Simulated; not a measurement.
# K on Au(111): change of the work function

How does one ordered layer of K (fcc site) change the work function of Au(111), and what dipole does each adsorbate carry?

Program: an electronic-structure code. Level of theory: plane-wave DFT, PBE, built-in PAW. Results are calculated unless marked as measured.

## (1) The structure

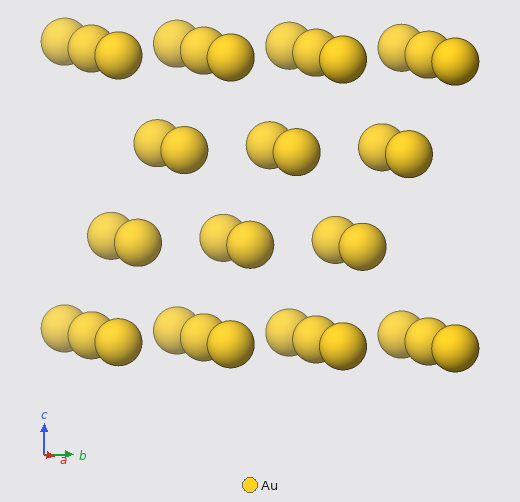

The cell as given, from the side, with the c axis up (gold yellow). 2×3×1 cells are drawn. Some periodic images of atoms are drawn too.

The cell holds 4 atoms: 4 Au. Cell: a = 2.885 Å, b = 2.885 Å, c = 25.067 Å, α = 90.0°, β = 90.0°, γ = 60.0°. Vacuum lies along c.

## (2) The clean slab

The bare slab comes first, as the zero from which every change is counted. The two lowest layers are held at bulk places and the upper ones relax. The dipole correction removes the false field that a one-sided slab makes across the periodic vacuum, so each face gets a flat vacuum level of its own.

input.yaml reads:

```yaml
crystal:
  lattice:
    - [2.8849956672, 0.0, 0.0]
    - [1.4424978336, 2.4984795376, 0.0]
    - [0.0, 0.0, 25.0667672949]
  atoms:
    - { symbol: Au, position: [0.0, 0.0, 0.3590411118] }
    - { symbol: Au, position: [0.3333333333, 0.3333333333, 0.4530137039] }
    - { symbol: Au, position: [0.6666666667, 0.6666666667, 0.5469862961] }
    - { symbol: Au, position: [0.0, 0.0, 0.6409588882] }
kpoints:
  mp_grid: { grid: [12, 12, 1] }
hamiltonian:
  xc: pbe
scf:
  occupations: { method: fermi_dirac, width: 0.1 }
  convergence: { dr2_threshold: 1.0e-08 }
efield:
  axis: 3
  dipole_correction: true
  ramp_position: 0.97
  ramp_width: 0.06
relax:
  f_tol: 0.02
  max_steps: 60
  constraints: [{ sites: [0, 1] }]
output:
  write_potential: true
  write_density: true
  volumetric_format: npy
```

Run with:

```bash
$ dft run input.yaml --threads 4 --pin off --max-ram 6144MiB --backend cpu --events-out ev --progress --plain --runs-dir out
```

Numbers of over 12 decimals in the logs are rounded to 6 here.

What it wrote:

```text
Engine: dft, aarch64-unknown-linux-gnu
Pseudopotentials: kind: paw
Pseudopotential: Au, paw, valence charge 19, recommended cutoff 420 eV (normal), Au.paw
Functional definition: PBE
  parameter kappa = 0.804
  parameter beta = 0.066725
  exchange = pbe_x(kappa = kappa, mu = beta*pi^2/3)
  correlation = pbe_c(beta = beta)
Crystal: 4 atoms, lattice volume = 180.684 Å³
Basis set: ecut = 420 eV, 3551 PW (Γ), exchange–correlation on 40×40×360 points (8 copies of the dense FFT grid, shifted against one another)
Bands: 46, of which v1, the nominal top of the filled ones, is band 38 counted from 1 (37 counted from 0)
Symmetry: 6 space group operations
k-points: 19 of 144 (time reversal used)
Non-local potential: Au, projectors of the file, l = 0: 3, l = 1: 2, l = 2: 2, l = 3: 1
PAW form: soft (Blöchl's): semilocal exchange-correlation on the pseudo side does not see the compensation charge
PAW one-centre angular grid: Au, 590 points (default); XC on 64 Gauss nodes
Initial density: superposition of atomic densities (neutral atoms: chi_scale 0, normalization atom), corrected by the library's trained network
Initial wavefunctions: pseudopotential atomic-orbital guess
Functional: x = pbe(κ = 0.804, μ = 0.219515), c = pbe(β = 0.066725)
SCF iter   1: F=—  HF=-52596.643584 eV  |F-HF|=—  |Δ(HF+E_count)|=         —  Δρ=2.65e-3  dr2=1.90e-1  ethr=1.77e-3  p=0.000 e·Å  D=2.37e-14 V/Å  ΔV_dip=-0.00 eV  dr2_dipole=3.36e-8  V_vac-E_F(+/−)=4.66/4.66 eV  ⟨swp⟩=8.5  Hψ=3805  notcnv=0  defer=13
efield: sawtooth ramp at fractional position 0.9700 (set: `efield.ramp_position`, or a place that a band, a saddle search or an elastic batch's reference lends), width 0.0600; the density the first Hamiltonian is built on has a dipole p = 0.000 e·Å; the dipole correction subtracts the counter field D = 2.37e-14 V/Å, which shifts the + side's vacuum level by -0.00 eV against the − side's; the planar-averaged density in the ramp window peaks in size at 8.1e-6 e/Å³
preconditioner: auto → LDOS  [metal: Δε(μ)=0.172 eV  Ē_g=9.110 eV  σ=0.100 eV  W_gap=0.38  n_scr=18 (ndim 8)  ℏωp=18.3 eV  f_vac=0.579  D(μ)=1.84/eV (n_scr^D=10)  β→1.0]
SCF iter   2: F=—  HF=-52596.644384 eV  |F-HF|=—  |Δ(HF+E_count)|=   8.00e-4  Δρ=2.54e-3  dr2=2.99e-2  ethr=2.50e-4  p=-0.000 e·Å  D=-4.26e-5 V/Å  ΔV_dip=0.00 eV  dr2_dipole=1.07e-8  V_vac-E_F(+/−)=5.15/5.15 eV  ⟨swp⟩=2.2  Hψ=1469  notcnv=0  defer=30
SCF iter   3: F=—  HF=-52596.638979 eV  |F-HF|=—  |Δ(HF+E_count)|=   5.40e-3  Δρ=5.04e-4  dr2=1.80e-3  ethr=3.94e-5  p=-0.000 e·Å  D=-1.46e-5 V/Å  ΔV_dip=0.00 eV  dr2_dipole=1.41e-8  V_vac-E_F(+/−)=5.06/5.05 eV  ⟨swp⟩=2.0  Hψ=1309  notcnv=0  defer=30
SCF iter   4: F=—  HF=-52596.638909 eV  |F-HF|=—  |Δ(HF+E_count)|=   6.97e-5  Δρ=2.39e-4  dr2=4.64e-4  ethr=2.37e-6  p=-0.000 e·Å  D=-5.97e-6 V/Å  ΔV_dip=0.00 eV  dr2_dipole=7.06e-11  V_vac-E_F(+/−)=5.08/5.08 eV  ⟨swp⟩=2.3  Hψ=1444  notcnv=0  defer=30
SCF iter   5: F=—  HF=-52596.638859 eV  |F-HF|=—  |Δ(HF+E_count)|=   5.07e-5  Δρ=6.27e-5  dr2=1.28e-5  ethr=6.10e-7  p=-0.000 e·Å  D=-2.83e-6 V/Å  ΔV_dip=0.00 eV  dr2_dipole=2.71e-11  V_vac-E_F(+/−)=5.09/5.09 eV  ⟨swp⟩=2.1  Hψ=1264  notcnv=0  defer=30
SCF iter   6: F=—  HF=-52596.638839 eV  |F-HF|=—  |Δ(HF+E_count)|=   2.00e-5  Δρ=1.93e-5  dr2=5.65e-7  ethr=1.68e-8  p=-0.000 e·Å  D=-1.46e-6 V/Å  ΔV_dip=0.00 eV  dr2_dipole=6.15e-11  V_vac-E_F(+/−)=5.09/5.09 eV  ⟨swp⟩=3.1  Hψ=1629  notcnv=0  defer=30
SCF iter   7: F=—  HF=-52596.638889 eV  |F-HF|=—  |Δ(HF+E_count)|=   5.02e-5  Δρ=6.30e-6  dr2=5.33e-8  ethr=7.43e-10  p=-0.000 e·Å  D=-6.57e-7 V/Å  ΔV_dip=0.00 eV  dr2_dipole=1.61e-11  V_vac-E_F(+/−)=5.09/5.09 eV  ⟨swp⟩=2.0  Hψ=1292  notcnv=0  defer=30
SCF iter   8: F=-52596.638889 eV  HF=-52596.638889 eV  |F-HF|=8.66e-9  |Δ(HF+E_count)|=   2.57e-7  Δρ=1.33e-6  dr2=2.76e-9  ethr=1.32e-11  p=-0.000 e·Å  D=-9.20e-8 V/Å  ΔV_dip=0.00 eV  dr2_dipole=5.08e-13  V_vac-E_F(+/−)=5.09/5.09 eV  ⟨swp⟩=10.6  Hψ=6254  notcnv=0
SCF 1 converged in 8 iterations: F = -52596.638889 eV  dr2 = 2.76e-9
  greatest PAW one-centre occupation: 1.000 electrons in one spin orbital (limit 2), on the Au atom at site 0 (counted from 0), in its partial waves of l = 0
relax step   1: F+E_penalty+E_count = -52596.63888925 eV  Δ(F+E_penalty+E_count) = +0.000e0 eV  max|allowed force component| = 4.529e-1 eV/Å  Δτ_max = 0.0000 Å  (8 SCF iters, accepted)
Initial density: handed on by an earlier stage of this run
Initial wavefunctions: those handed on with the density
iter 1 solved again at ethr=6.60e-5 eV; its pass at ethr=3.10e-3 eV (dr2=5.02e-2 eV) is discarded
SCF iter   1: F=—  HF=-52596.690385 eV  |F-HF|=—  |Δ(HF+E_count)|=         —  Δρ=5.26e-3  dr2=5.37e-2  ethr=6.60e-5  p=0.000 e·Å  D=2.10e-6 V/Å  ΔV_dip=-0.00 eV  dr2_dipole=6.16e-4  V_vac-E_F(+/−)=5.11/5.11 eV  ⟨swp⟩=2.0  Hψ=3735  notcnv=0  defer=19
efield: sawtooth ramp at fractional position 0.9700 (set: `efield.ramp_position`, or a place that a band, a saddle search or an elastic batch's reference lends), width 0.0600; the density the first Hamiltonian is built on has a dipole p = 0.000 e·Å; the dipole correction subtracts the counter field D = 2.10e-6 V/Å, which shifts the + side's vacuum level by -0.00 eV against the − side's; the planar-averaged density in the ramp window peaks in size at 1.2e-5 e/Å³
preconditioner: auto → LDOS  [metal: Δε(μ)=0.042 eV  Ē_g=9.104 eV  σ=0.100 eV  W_gap=0.10  n_scr=18 (ndim 8)  ℏωp=18.3 eV  f_vac=0.572  D(μ)=2.06/eV (n_scr^D=10)  β→1.0]
SCF iter   2: F=—  HF=-52596.694783 eV  |F-HF|=—  |Δ(HF+E_count)|=   4.40e-3  Δρ=3.93e-3  dr2=9.20e-2  ethr=6.60e-5  p=0.004 e·Å  D=3.99e-3 V/Å  ΔV_dip=-0.10 eV  dr2_dipole=1.25e-2  V_vac-E_F(+/−)=4.99/5.09 eV  ⟨swp⟩=2.4  Hψ=1486  notcnv=0  defer=19
SCF iter   3: F=—  HF=-52596.676923 eV  |F-HF|=—  |Δ(HF+E_count)|=   1.79e-2  Δρ=6.43e-4  dr2=3.08e-3  ethr=6.60e-5  p=-0.002 e·Å  D=-1.74e-3 V/Å  ΔV_dip=0.04 eV  dr2_dipole=9.43e-4  V_vac-E_F(+/−)=5.14/5.10 eV  ⟨swp⟩=2.1  Hψ=1442  notcnv=0  defer=19
SCF iter   4: F=—  HF=-52596.676895 eV  |F-HF|=—  |Δ(HF+E_count)|=   2.77e-5  Δρ=3.74e-4  dr2=7.20e-4  ethr=4.05e-6  p=-0.002 e·Å  D=-2.42e-3 V/Å  ΔV_dip=0.06 eV  dr2_dipole=5.96e-5  V_vac-E_F(+/−)=5.15/5.09 eV  ⟨swp⟩=2.1  Hψ=1311  notcnv=0  defer=22
SCF iter   5: F=—  HF=-52596.676747 eV  |F-HF|=—  |Δ(HF+E_count)|=   1.48e-4  Δρ=7.00e-5  dr2=3.56e-5  ethr=9.47e-7  p=-0.003 e·Å  D=-3.00e-3 V/Å  ΔV_dip=0.08 eV  dr2_dipole=5.36e-6  V_vac-E_F(+/−)=5.17/5.09 eV  ⟨swp⟩=2.1  Hψ=1300  notcnv=0  defer=22
[...]
efield: sawtooth ramp at fractional position 0.9700 (set: `efield.ramp_position`, or a place that a band, a saddle search or an elastic batch's reference lends), width 0.0600; the density the first Hamiltonian is built on has a dipole p = -0.003 e·Å; the dipole correction subtracts the counter field D = -2.99e-3 V/Å, which shifts the + side's vacuum level by +0.08 eV against the − side's; the planar-averaged density in the ramp window peaks in size at 1.1e-5 e/Å³
preconditioner: auto → LDOS  [metal: Δε(μ)=0.030 eV  Ē_g=9.090 eV  σ=0.100 eV  W_gap=0.07  n_scr=18 (ndim 8)  ℏωp=18.3 eV  f_vac=0.571  D(μ)=2.08/eV (n_scr^D=10)  β→1.0]
SCF iter   2: F=—  HF=-52596.680202 eV  |F-HF|=—  |Δ(HF+E_count)|=   4.92e-5  Δρ=1.03e-3  dr2=4.91e-3  ethr=7.51e-6  p=-0.001 e·Å  D=-1.07e-3 V/Å  ΔV_dip=0.03 eV  dr2_dipole=1.07e-3  V_vac-E_F(+/−)=5.12/5.09 eV  ⟨swp⟩=2.3  Hψ=1669  notcnv=0  defer=32
SCF iter   3: F=—  HF=-52596.679210 eV  |F-HF|=—  |Δ(HF+E_count)|=   9.93e-4  Δρ=1.75e-4  dr2=8.20e-5  ethr=6.46e-6  p=-0.003 e·Å  D=-2.60e-3 V/Å  ΔV_dip=0.07 eV  dr2_dipole=9.63e-6  V_vac-E_F(+/−)=5.16/5.09 eV  ⟨swp⟩=2.0  Hψ=1319  notcnv=0  defer=32
SCF iter   4: F=—  HF=-52596.679208 eV  |F-HF|=—  |Δ(HF+E_count)|=   1.73e-6  Δρ=6.40e-5  dr2=1.93e-5  ethr=1.08e-7  p=-0.003 e·Å  D=-2.59e-3 V/Å  ΔV_dip=0.06 eV  dr2_dipole=7.14e-6  V_vac-E_F(+/−)=5.15/5.09 eV  ⟨swp⟩=3.1  Hψ=1610  notcnv=0  defer=32
SCF iter   5: F=—  HF=-52596.679204 eV  |F-HF|=—  |Δ(HF+E_count)|=   3.76e-6  Δρ=3.22e-5  dr2=5.79e-6  ethr=2.54e-8  p=-0.003 e·Å  D=-2.71e-3 V/Å  ΔV_dip=0.07 eV  dr2_dipole=1.92e-6  V_vac-E_F(+/−)=5.16/5.09 eV  ⟨swp⟩=2.3  Hψ=1097  notcnv=0  defer=32
SCF iter   6: F=—  HF=-52596.679242 eV  |F-HF|=—  |Δ(HF+E_count)|=   3.76e-5  Δρ=7.79e-6  dr2=3.31e-7  ethr=7.61e-9  p=-0.003 e·Å  D=-2.76e-3 V/Å  ΔV_dip=0.07 eV  dr2_dipole=1.30e-7  V_vac-E_F(+/−)=5.16/5.09 eV  ⟨swp⟩=2.6  Hψ=1366  notcnv=0  defer=32
SCF iter   7: F=-52596.679242 eV  HF=-52596.679242 eV  |F-HF|=2.74e-8  |Δ(HF+E_count)|=   1.19e-9  Δρ=2.02e-6  dr2=8.84e-9  ethr=1.32e-11  p=-0.003 e·Å  D=-2.78e-3 V/Å  ΔV_dip=0.07 eV  dr2_dipole=7.29e-10  V_vac-E_F(+/−)=5.16/5.09 eV  ⟨swp⟩=9.0  Hψ=6701  notcnv=0
SCF 3 converged in 7 iterations: F = -52596.679242 eV  dr2 = 8.84e-9
relax step   3: F+E_penalty+E_count = -52596.67924179 eV  Δ(F+E_penalty+E_count) = -2.442e-3 eV  max|allowed force component| = 3.338e-2 eV/Å  Δτ_max = 0.0445 Å  (7 SCF iters, accepted)
SCF iter   1: F=—  HF=-52596.679314 eV  |F-HF|=—  |Δ(HF+E_count)|=         —  Δρ=2.15e-4  dr2=1.30e-4  ethr=1.62e-6  p=-0.003 e·Å  D=-2.78e-3 V/Å  ΔV_dip=0.07 eV  dr2_dipole=2.24e-5  V_vac-E_F(+/−)=5.16/5.09 eV  ⟨swp⟩=3.0  Hψ=1833  notcnv=0  defer=33
efield: sawtooth ramp at fractional position 0.9700 (set: `efield.ramp_position`, or a place that a band, a saddle search or an elastic batch's reference lends), width 0.0600; the density the first Hamiltonian is built on has a dipole p = -0.003 e·Å; the dipole correction subtracts the counter field D = -2.78e-3 V/Å, which shifts the + side's vacuum level by +0.07 eV against the − side's; the planar-averaged density in the ramp window peaks in size at 1.2e-5 e/Å³
preconditioner: auto → LDOS  [metal: Δε(μ)=0.025 eV  Ē_g=9.092 eV  σ=0.100 eV  W_gap=0.06  n_scr=18 (ndim 8)  ℏωp=18.3 eV  f_vac=0.571  D(μ)=2.08/eV (n_scr^D=10)  β→1.0]
SCF iter   2: F=—  HF=-52596.679308 eV  |F-HF|=—  |Δ(HF+E_count)|=   5.60e-6  Δρ=1.39e-4  dr2=8.08e-5  ethr=1.71e-7  p=-0.003 e·Å  D=-3.01e-3 V/Å  ΔV_dip=0.08 eV  dr2_dipole=1.10e-5  V_vac-E_F(+/−)=5.17/5.09 eV  ⟨swp⟩=2.6  Hψ=1757  notcnv=0  defer=33
SCF iter   3: F=—  HF=-52596.679289 eV  |F-HF|=—  |Δ(HF+E_count)|=   1.93e-5  Δρ=2.59e-5  dr2=1.41e-6  ethr=1.06e-7  p=-0.003 e·Å  D=-2.83e-3 V/Å  ΔV_dip=0.07 eV  dr2_dipole=1.28e-7  V_vac-E_F(+/−)=5.16/5.09 eV  ⟨swp⟩=2.0  Hψ=1266  notcnv=0  defer=33
SCF iter   4: F=—  HF=-52596.679345 eV  |F-HF|=—  |Δ(HF+E_count)|=   5.59e-5  Δρ=7.47e-6  dr2=1.30e-7  ethr=1.86e-9  p=-0.003 e·Å  D=-2.85e-3 V/Å  ΔV_dip=0.07 eV  dr2_dipole=3.26e-9  V_vac-E_F(+/−)=5.16/5.09 eV  ⟨swp⟩=2.8  Hψ=1607  notcnv=0  defer=33
SCF iter   5: F=-52596.679345 eV  HF=-52596.679345 eV  |F-HF|=1.65e-8  |Δ(HF+E_count)|=   1.93e-9  Δρ=1.59e-6  dr2=5.86e-9  ethr=1.32e-11  p=-0.003 e·Å  D=-2.84e-3 V/Å  ΔV_dip=0.07 eV  dr2_dipole=1.52e-10  V_vac-E_F(+/−)=5.16/5.09 eV  ⟨swp⟩=8.5  Hψ=6506  notcnv=0
SCF 4 converged in 5 iterations: F = -52596.679345 eV  dr2 = 5.86e-9
relax step   4: F+E_penalty+E_count = -52596.67934504 eV  Δ(F+E_penalty+E_count) = -1.032e-4 eV  max|allowed force component| = 3.323e-4 eV/Å  Δτ_max = 0.0072 Å  (5 SCF iters, accepted)
NSCF: frozen V_eff on 19 k-points
the band table was solved once a step of the walk had ended and its energy, with any forces and stress, was formed, with the checks that follow a solve (4847 applications of the Hamiltonian). They found nothing against the state; the energy, forces and stress were not computed again (output.eigenvalues in the input reference)
WARN: The input density's exchange-correlation potential varies sharply where the density is thin. Do not read a vacuum level from v_tot or v_xc, or from such a field of the output density. On a cell that repeats whose density bears no net charge and no dipole along the vacuum's axis use v_es (v_loc + v_h of the components); under efield.dipole_correction with no amplitude use v_es + v_field, which holds any external [...]
SCF converged after 5 iterations
Free energy (F): -52596.679345 eV
Harris-Foulkes:  -52596.679345 eV  (|F-HF|=1.65e-8)
Internal energy: -52596.616976 eV  (E = F + TS)
E sigma→0 (E₀):  -52596.648161 eV
Entropy (-TS):   -0.062369 eV (-15.592 meV/atom)
Fermi energy:    4.576791 eV
Dipole field:    D = -0.002861 V/Å  (p = -0.002857 e·Å, saw-weighted, corrected)
Work function:   Φ+ = 5.1611 eV   Φ− = 5.0894 eV
Levels:          The Fermi level and band energies are counted from a zero that moves with the ramp; work functions are not
--- Per-component energies (eV) ---
  E_band       = -2028.269011
  E_kinetic    = 2417.174751
  E_local      = -123812.546977  (includes V_loc(G=0)·N_el)
  E_nonlocal   = 297.482364
  E_hartree    = 60807.442107
  E_xc         = -909.996381
  E_vxc        = -1098.008811  (∫ρ·V_xc dr)
  E_paw        = -38827.364876  (= ΣΔE_a)
  E_vpaw       = -1447.265215  (= ΣTr[D̂ρ^β])
  E_aug_tail   = 0.005791  (compensation charges beyond the density's cutoff)
  E_efield     = 0.000004  (sawtooth field / dipole correction)
  E_vefield    = 0.016683  (∫n·V_field dr)
  E_ewald      = 47431.186242
  E_smearing   = -0.062369  (= −TS)
  E_closure    = 0.000000  (closes the sum)
  Σ components = -52596.679345   (vs F -52596.679345, Δ=0.00e0)
--- Forces (eV/Å), atoms counted from 1 ---
  atom   1  Au    -0.00000000     0.00000000    -0.46100372
  atom   2  Au     0.00000000    -0.00000000     0.46099678
  atom   3  Au     0.00000000    -0.00000000    -0.00028478
  atom   4  Au     0.00000000    -0.00000000     0.00033228
  max |Σ_I F_I| component: 4.06e-5 eV/Å
--- Band table (eV; the first three rows and the last of 19) ---
  k-point 0: bands = [... 34 lower, 1.7691, 2.2535, 2.2535, 2.5120, 2.5120, 3.2454, 4.5875, 8.8871, ... 4 higher]
  k-point 1: bands = [... 34 lower, 1.7913, 1.9875, 2.2470, 2.3346, 2.5176, 3.6533, 5.1813, 8.9999, ... 4 higher]
  k-point 2: bands = [... 34 lower, 1.7371, 1.7451, 2.2250, 2.5297, 2.6213, 4.3338, 6.3960, 9.3547, ... 4 higher]
  k-point 18: bands = [... 34 lower, 2.3516, 2.3787, 7.4935, 7.5162, 7.5524, 8.1112, 9.4211, 9.4522, ... 4 higher]
--- Relaxed structure (4 steps of the walk, 4 accepted, 0 SCFs on fresh bases) ---
  F+E_penalty+E_count = -52596.67934504 eV   max|allowed force component| = 3.323e-4 eV/Å
  atoms:
    - { symbol: Au, position: [0.0, 0.0, 0.359041] }
    - { symbol: Au, position: [0.333333, 0.333333, 0.453014] }
    - { symbol: Au, position: [0.666667, 0.666667, 0.550234] }
    - { symbol: Au, position: [1.4451656389014542e-17, 0, 0.649948] }
```

Run time: 12 s. Hardware: 4 threads of Arm Neoverse V2, shared host; peak memory 0.63 GiB; 43 s of CPU time.

Relaxation path:

| step | energy less that of the first step (eV) | largest force component (eV/Å) |
| --- | --- | --- |
| 1 | 0.0000 | 0.4529 |
| 2 | -0.0379 | 0.1601 |
| 3 | -0.0404 | 0.0334 |
| 4 | -0.0405 | 0.0003 |

Forces are held to the 6 operations that the run works with; a distortion that breaks them can't arise in this run.

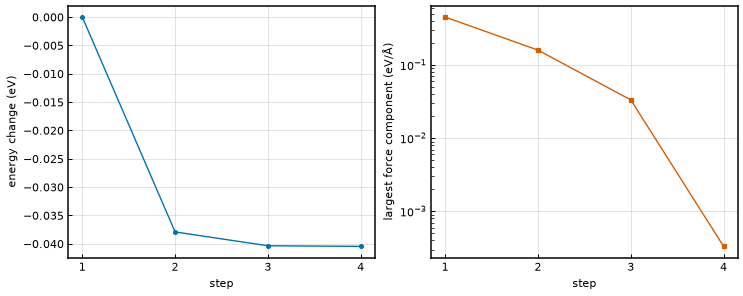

Energy and largest force along the relaxation.

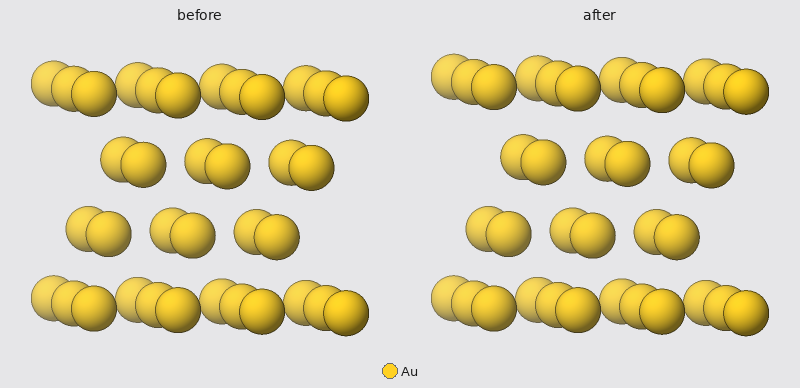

The structure before and after the relaxation, drawn at the same scale.

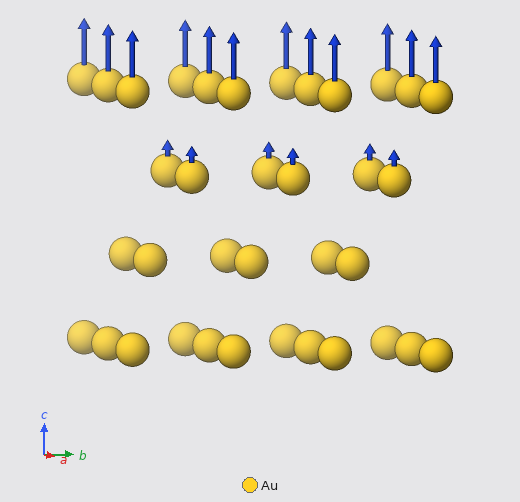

Displacements in the relaxation, exaggerated; the longest in the cell stands for 0.23 Å. 2×3×1 cells are drawn. Some periodic images of atoms are drawn too.

The atoms that moved most (Å):

| atom | dx | dy | dz | length |
| --- | --- | --- | --- | --- |
| Au4 | 0.000 | 0.000 | 0.225 | 0.225 |
| Au3 | 0.000 | 0.000 | 0.081 | 0.081 |

The relaxed structure:

```xyz
4
Lattice="2.8850 0.0000 0.0000 1.4425 2.4985 0.0000 0.0000 0.0000 25.0668" Properties=species:S:1:pos:R:3
Au    0.0000    0.0000    9.0000
Au    1.4425    0.8328   11.3556
Au    2.8850    1.6657   13.7926
Au    0.0000    0.0000   16.2921
```

This step gave:

* energy at zero smearing: -52596.6482 eV
* work function, upper face: 5.161 eV
* work function, lower face: 5.089 eV
* dipole along the normal: -0.002857 e·Å
* step between the vacuum levels: 0.07172 eV

Running mean over 2.356 Å of the planar mean; the ramp of the sawtooth is left out. Electron's electrostatic potential energy less the Fermi level against z:

| z (Å) | electron's electrostatic potential energy less the Fermi level (eV) |
| --- | --- |
| 4 | 5.09 |
| 6 | 5.03 |
| 8 | -3.47 |
| 10 | -8.66 |
| 12 | -8.28 |
| 14 | -8.47 |
| 16 | -8.13 |
| 18 | 2.69 |
| 20 | 5.15 |
| 22 | 5.16 |

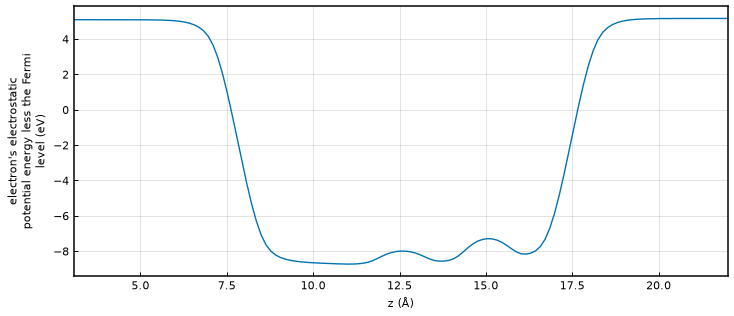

Electron's electrostatic potential energy less the Fermi level, plotted against z.

The relaxation took 4 steps and lowered the energy by 0.040 eV; the largest force on the free atoms ends at 3.3e-4 eV/Å.

The work function of the upper face is 5.16 eV.

[end of part 1 of 2]

[Logs are printed without paths, hosts, clocks, repeated set-up lines and the standing remarks that a program may print on its own settings, such as how far it seeks lower states.]

[Hosts, paths, dates, database ids (printed as entryN), source tags and the programs' standing remarks are cut or masked in the printed files.]

[Maps of the electrostatic potential energy from the program leave out the sawtooth potential of an applied field or a dipole correction, so their vacuum need not be flat; planar profiles and work functions include it.]
